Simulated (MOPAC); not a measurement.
**Run report: NO, frequency calculation**

System: NO, multiplicity 2.
Method: PM6-ORG, unrestricted, dispersion built in (MOPAC 23.2.5).

The geometry was optimised with PM6-ORG.

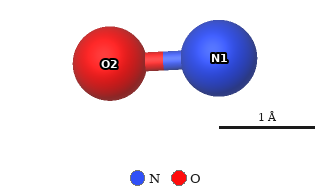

Fig. 1: The structure (ball-and-stick view, seen at a tilt; atoms are numbered from 1 in the order of the input). Bond lengths as drawn: N–O 1.15 Å.

Input file (input.mop)
```
PM6-ORG THERMO(200,600,200) DOUBLET UHF FORCE AUX(PRECISION=9) THREADS=1
NO

N     -0.490385 1     0.160591 1    -0.257191 1
O      0.487994 1    -0.175360 1     0.249185 1
```

Launch command:
```bash
mopac input.mop
```

Log
```
MOPAC v23.2.5
PM6-ORG CALCULATION RESULTS

 *  PM6-ORG    - The PM6-ORG Hamiltonian to be used
 *  DOUBLET    - SPIN STATE DEFINED AS A DOUBLET
 *  UHF        - UNRESTRICTED HARTREE-FOCK CALCULATION
 *  FORCE      - FORCE CALCULATION SPECIFIED
 *  THREADS=1  - MULTI-THREADING NOT USED
 *  AUX        - OUTPUT AUXILIARY INFORMATION
 *  THERMO     - THERMODYNAMIC QUANTITIES TO BE CALCULATED
PM6-ORG THERMO(200,600,200) DOUBLET UHF FORCE AUX(PRECISION=9) THREADS=1
 NO

   ATOM   CHEMICAL          X               Y               Z
  NUMBER   SYMBOL      (ANGSTROMS)     (ANGSTROMS)     (ANGSTROMS)

     1       N         -0.49038500  *   0.16059100  *  -0.25719100  *
     2       O          0.48799400  *  -0.17536000  *   0.24918500  *

          CARTESIAN COORDINATES

    NO.       ATOM           X           Y           Z

     1         N         -0.4904      0.1606     -0.2572
     2         O          0.4880     -0.1754      0.2492

           Empirical Formula: N O  =     2 atoms

      MOLECULAR POINT GROUP   :   C*v

 DOUBLET STATE CALCULATION

          UHF CALCULATION, NO. OF ALPHA ELECTRONS =    6
                           NO. OF BETA  ELECTRONS =    5

          HEAT OF FORMATION =      23.894186 KCALS/MOLE

          CARTESIAN COORDINATE DERIVATIVES

   NUMBER  ATOM         X            Y            Z

     1       N     -0.006232     0.000000     0.000000
     2       O      0.006232     0.000000     0.000000

 DIPOLE           X         Y         Z       TOTAL
 POINT-CHG.    -0.886     0.000     0.000     0.886
 HYBRID         0.609     0.000    -0.000     0.609
 SUM           -0.276     0.000    -0.000     0.276

          GRADIENT NORM =   0.00881

          MOLECULAR WEIGHT =   30.01

          ROTATIONAL CONSTANTS IN CM(-1)

          A =    0.00000000   B =    1.70160037   C =    1.70160037

           PRINCIPAL MOMENTS OF INERTIA IN UNITS OF 10**(-40)*GRAM-CM**2

          A =        0.0000   B =       16.4508   C =       16.4508

          ORIENTATION OF MOLECULE IN FORCE CALCULATION

    NO.       ATOM         X         Y         Z

     1          N      -0.6141    0.0000    0.0000
     2          O       0.5376    0.0000    0.0000

    FIRST DERIVATIVES WILL BE USED IN THE CALCULATION OF SECOND DERIVATIVES

          ESTIMATED TIME TO COMPLETE CALCULATION =        0.09 SECONDS

    FOR POINT-GROUP C*v  THERE ARE  84 UNIQUE SYMMETRY FUNCTIONS.

 STEP:   1 TIME =     0.00 SECS, INTEGRAL =      0.00 TIME LEFT: 172799.99
 STEP:   2 TIME =     0.01 SECS, INTEGRAL =      0.01 TIME LEFT: 172799.98
 STEP:   3 TIME =     0.00 SECS, INTEGRAL =      0.01 TIME LEFT: 172799.98
 STEP:   4 TIME =     0.01 SECS, INTEGRAL =      0.02 TIME LEFT: 172799.98
 STEP:   5 TIME =     0.00 SECS, INTEGRAL =      0.02 TIME LEFT: 172799.98
 STEP:   6 TIME =     0.01 SECS, INTEGRAL =      0.02 TIME LEFT: 172799.97

(To convert to Hartree/Bohr^2, multiply by (10^(-21) x N x a0^2)/(4.184 x 627.51) =  0.0642)

           FORCE MATRIX IN MILLIDYNES/ANGSTROM

                  N  1       O  2
 ------------------------------
     N    1  19.005043
     O    2  19.004751  19.004459

          HEAT OF FORMATION =      23.894186 KCALS/MOLE

          ZERO POINT ENERGY       2.971 KCAL/MOL

           NORMAL COORDINATE ANALYSIS (Total motion = 1 Angstrom)

   Root No.       1

                 1 Sig

                2078.2

           1    0.5332
           2   -0.0000
           3   -0.0000
           4   -0.4668
           5    0.0000
           6    0.0000

           MASS-WEIGHTED COORDINATE ANALYSIS (NORMAL COORDINATES)

   Root No.       1

                 1 Sig

                2078.2

           1    0.7302
           2   -0.0000
           3   -0.0000
           4   -0.6832
           5    0.0000
           6    0.0000

          DESCRIPTION OF VIBRATIONS

 VIBRATION          1    1Sig        ATOM PAIR     ENERGY CONTRIBUTION    RADIAL
 FREQUENCY          2078.22         N 1 -- O 2        +100.0% (100.0%)    100.0%
 TRANSITION DIPOLE   1.8605
 TRAVEL (Ang.)       0.0659
 REDUCED MASS        7.4684
 EFFECTIVE MASS     14.9204
 FORCE CONSTANT     19.0047

      SYMMETRY NUMBER FOR POINT-GROUP C*v =  1

          SYSTEM IS A GROUND STATE

 NO

          MOLECULE IS LINEAR

          THERE ARE  1 GENUINE VIBRATIONS IN THIS SYSTEM
          THIS THERMODYNAMICS CALCULATION IS LIMITED TO
          MOLECULES WHICH HAVE NO INTERNAL ROTATIONS

                    CALCULATED THERMODYNAMIC PROPERTIES
                                          *
   TEMP. (K)   PARTITION FUNCTION   H.O.F.    ENTHALPY  HEAT CAPACITY ENTROPY
                                   KCAL/MOL   CAL/MOLE    CAL/K/MOL  CAL/K/MOL

 298.00  VIB.     0.1000D+01                     0.2608     0.0088     0.0010
         ROT.     0.1217D+03                   592.1869     1.9872    11.5292
         INT.     0.1217D+03                   592.4477     1.9960    11.5302
         TRA.     0.1589D+27                  1480.4672     4.9680    36.1275
         TOT.                       23.894    2072.9148     6.9640    47.6577

 200.00  VIB.     0.1000D+01                     0.0019     0.0001     0.0000
         ROT.     0.8169D+02                   397.4409     1.9872    10.7368
         INT.     0.8169D+02                   397.4428     1.9873    10.7368
         TRA.     0.8737D+26                   993.6021     4.9680    34.1464
         TOT.                       23.212    1391.0449     6.9554    44.8832

 400.00  VIB.     0.1001D+01                     3.3707     0.0630     0.0096
         ROT.     0.1634D+03                   794.8817     1.9872    12.1142
         INT.     0.1635D+03                   798.2524     2.0502    12.1238
         TRA.     0.2471D+27                  1987.2043     4.9680    37.5900
         TOT.                       24.607    2785.4567     7.0182    49.7137

 600.00  VIB.     0.1007D+01                    40.9838     0.3428     0.0820
         ROT.     0.2451D+03                  1192.3226     1.9872    12.9199
         INT.     0.2468D+03                  1233.3063     2.3300    13.0019
         TRA.     0.4540D+27                  2980.8064     4.9680    39.6044
         TOT.                       26.035    4214.1127     7.2980    52.6063

   *: NOTE: HEATS OF FORMATION ARE RELATIVE TO THE
            ELEMENTS IN THEIR STANDARD STATE AT 298K
              (=  Standard Enthalpy of Formation).

            Hvib:  Zero-point energy is not included.
                   frequencies of less than zero cm-1 are not included.
            Hrot = (3/2)RT
            Htra = (3/2)RT + pV = (5/2)RT

            Heat capacity is Cp, not Cv

           FORCE CONSTANT IN CARTESIAN COORDINATES (Millidynes/A)

    ATOM   CHEMICAL       X               Y               Z
   NUMBER   SYMBOL  FORCE CONSTANT  FORCE CONSTANT  FORCE CONSTANT

      1       N       19.004748        0.007280        0.007280
      2       O       19.004748        0.007280        0.007280

 *                    *
 * JOB ENDED NORMALLY *
 *                    *

 TOTAL JOB TIME:             0.04 SECONDS

 == MOPAC DONE ==
```

Summary

| quantity | value |
| --- | --- |
| outcome | converged |
| heat of formation | 23.89 kcal/mol |
| basis functions | 8 |
| zero-point energy | 0.004735 hartree |
| wavenumbers, lowest and highest | 2078 cm⁻¹ |
| hardware | 1 thread of Arm Neoverse N1, 98 GiB of memory available, shared host |
| peak memory | 0.071 GiB |

Remarks

MOPAC's energies along a path are heats of formation.
